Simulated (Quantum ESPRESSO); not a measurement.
# AlGa₃N₄: an alloy's bands

An alloy of AlN and GaN with 75 % of GaN (AlGa₃N₄, 16 atoms in one periodic arrangement; its atoms are relaxed, its cell lies between those of the end members). It has the zinc-blende structure, where AlN and GaN usually take the wurtzite one. Each dot is a level of the alloy's cell, equal ones taken together; its area is the share that it holds at that wave vector k of the small cell. Computed with LDA in Quantum ESPRESSO (a plane-wave cutoff of 544 eV and 6 × 6 × 6 k-points). Zero is the highest filled state on the path.

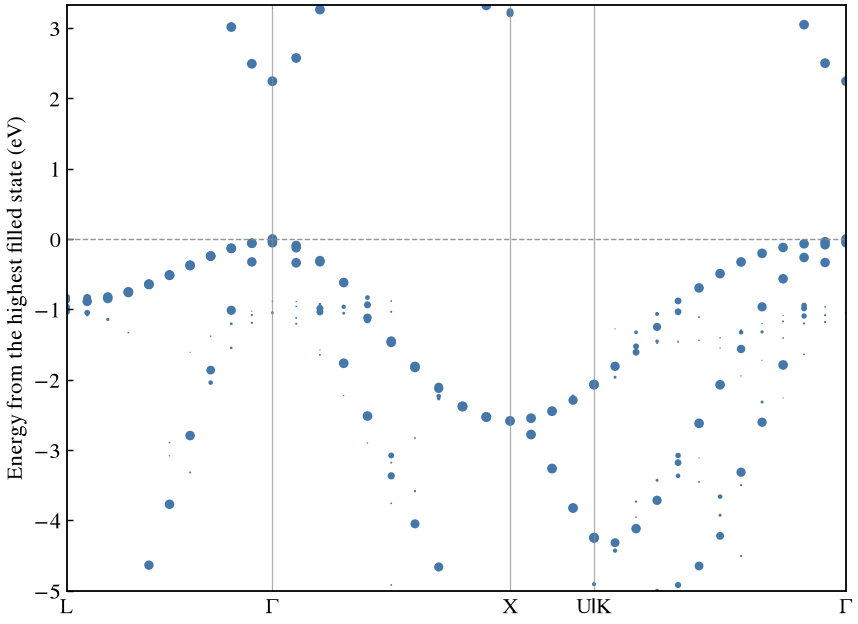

The table counts levels that hold over a fifth of a state; what lies within 0.08 eV is counted together and can hold more than one state. Of the labelled points, Γ has the lowest empty level, at 2.24 eV.

```
point  highest filled level (eV)  small-cell states held  lowest empty level (eV)  small-cell states held 
    L                      −0.83                    0.99                 over 3.3                        –
    Γ                       0.00                    2.82                     2.24                     0.98
    X                      −2.58                    1.99                     3.20                     0.99
    U                      −2.07                    0.98                 over 3.3                        –
    K                      −2.07                    0.98                 over 3.3                        –
```

Semilocal gaps are too small as a rule, and one small cell can't show the smooth broadening of a true random alloy. Spin–orbit coupling is left out.

Measured cost of this study's runs, whether or not they are used above (Quantum ESPRESSO's pw.x, LDA, AlGa3N4, 16 atoms, cutoff 544.2 eV), all on 8 MPI ranks of Intel Xeon at 2.60GHz (Ice Lake), shared host:

| run | k-mesh | wall time |
| --- | --- | --- |
| SCF | 6×6×6 | 79 s |
| bands at fixed density | – | 67 s |

Each time is that of one step. Some steps read the files of earlier runs, which need not all be listed here.

[This study's Quantum ESPRESSO runs used version 7.5.]
